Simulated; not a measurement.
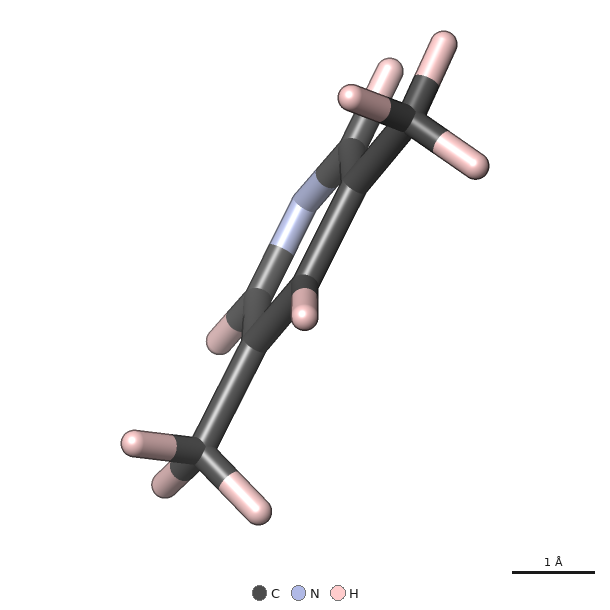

The picture shows the input geometry.

Input file:

```yaml
crystal:
  periodic: [false, false, false]
  atoms:
    - {symbol: C, position_ang: [1.360143, -2.228850, 0.063738]}
    - {symbol: C, position_ang: [0.891842, -0.810652, -0.022471]}
    - {symbol: C, position_ang: [1.786439, 0.234930, -0.229496]}
    - {symbol: N, position_ang: [1.432848, 1.509866, -0.314524]}
    - {symbol: C, position_ang: [0.144813, 1.800129, -0.194384]}
    - {symbol: C, position_ang: [-0.852340, 0.852250, 0.014457]}
    - {symbol: C, position_ang: [-2.289023, 1.250038, 0.139899]}
    - {symbol: C, position_ang: [-0.449081, -0.473242, 0.099110]}
    - {symbol: H, position_ang: [0.899231, -2.846249, -0.711943]}
    - {symbol: H, position_ang: [2.442693, -2.293412, -0.055824]}
    - {symbol: H, position_ang: [1.101778, -2.673409, 1.028571]}
    - {symbol: H, position_ang: [2.848537, 0.021567, -0.331206]}
    - {symbol: H, position_ang: [-0.120866, 2.852737, -0.267599]}
    - {symbol: H, position_ang: [-2.898077, 0.786049, -0.640626]}
    - {symbol: H, position_ang: [-2.703652, 0.939568, 1.102695]}
    - {symbol: H, position_ang: [-2.406193, 2.331669, 0.057501]}
    - {symbol: H, position_ang: [-1.189072, -1.253009, 0.262093]}
basis:
  gaussian: {orbitals: "6-31G*"}
magnetization: {spin_polarized: true, initial_magnetization: 0}
hamiltonian: {xc: {name: PBE}, dispersion: d4}
md: {timestep: 1 fs, n_steps: 30, ensemble: nvt_nose_hoover, temperature: 1500, initial_velocities: maxwell_boltzmann, seed: 818}
```

Command:

```sh
dft run in.yaml --threads 2 --pin off --events-out ev --progress --plain --max-ram 32768MiB --backend cpu
```

Result (its end):

```
mean field -8882.38574895 eV, -326.4216555765 hartree, gradient 3.0e-5 eV, S^2 0.000000; 1 other end points of the search recorded, 0 dependent functions left out
the calculation of the forces begins
reference -8882.38577722 eV, -326.4216566156 hartree; 29, 29 occupied and 109, 109 virtual orbitals, 1721 factors
md step    30: t =    30.00 fs  T =   619.7 K  F+E_penalty+E_count = -8882.81882026 eV  E_kin = 1.201450 eV  conserved = -8881.67554226 eV  (39 SCF iters, 5 dispersion substeps)
Total energy: -8882.81884853 eV, -326.4375716928 hartree
Atom 0 at     1.537545    -2.270233     0.011432 Å, force    -4.115833     0.956603    -0.308822 eV/Å
Atom 1 at     0.869876    -0.819047     0.041435 Å, force     2.206047    -1.536628    -1.105167 eV/Å
Atom 2 at     1.834745     0.238019    -0.156634 Å, force    -1.431424    -0.008756     1.587359 eV/Å
Atom 3 at     1.392551     1.472451    -0.341041 Å, force    -0.586237     0.267218    -0.213788 eV/Å
Atom 4 at     0.021424     1.668530    -0.302098 Å, force     6.082552     7.459975    -2.834576 eV/Å
Atom 5 at    -0.905228     0.831464     0.017866 Å, force    -4.321378    -2.510106     1.002671 eV/Å
Atom 6 at    -2.269770     1.484617     0.235823 Å, force    -2.824593    -3.814140    -1.329860 eV/Å
Atom 7 at    -0.495941    -0.538622     0.048084 Å, force     0.876592     0.485471     0.950897 eV/Å
Atom 8 at     1.711240    -2.562828    -1.031565 Å, force    -0.296357    -0.208346    -0.212331 eV/Å
Atom 9 at     2.477344    -2.196756     0.434222 Å, force     2.317724    -0.005505     1.452175 eV/Å
Atom 10 at     0.867102    -3.021568     0.543758 Å, force     0.856965     0.538558    -0.568607 eV/Å
Atom 11 at     2.892343     0.147129     0.181561 Å, force    -0.287628    -0.301164    -0.791750 eV/Å
Atom 12 at    -0.141893     2.865976    -0.647807 Å, force    -0.287701    -3.083929     1.230653 eV/Å
Atom 13 at    -3.057105     1.106039    -0.658189 Å, force     1.667959     0.659512     2.240182 eV/Å
Atom 14 at    -2.759517     1.241077     1.230029 Å, force     0.430465    -0.195597    -0.838798 eV/Å
Atom 15 at    -2.333043     2.533186     0.161174 Å, force     0.701047     1.754681    -0.246183 eV/Å
Atom 16 at    -1.120435    -1.370854     0.300403 Å, force    -0.988200    -0.457846    -0.014056 eV/Å
Dipole moment:    -0.261803    -0.355287     0.114691 e Å
```

Self-consistency was reached.

Timing: the run behind this (17 atoms in its input) took 2.2 min of wall time on 2 threads of AMD EPYC 7R13. The host was shared, and the program was a development build.
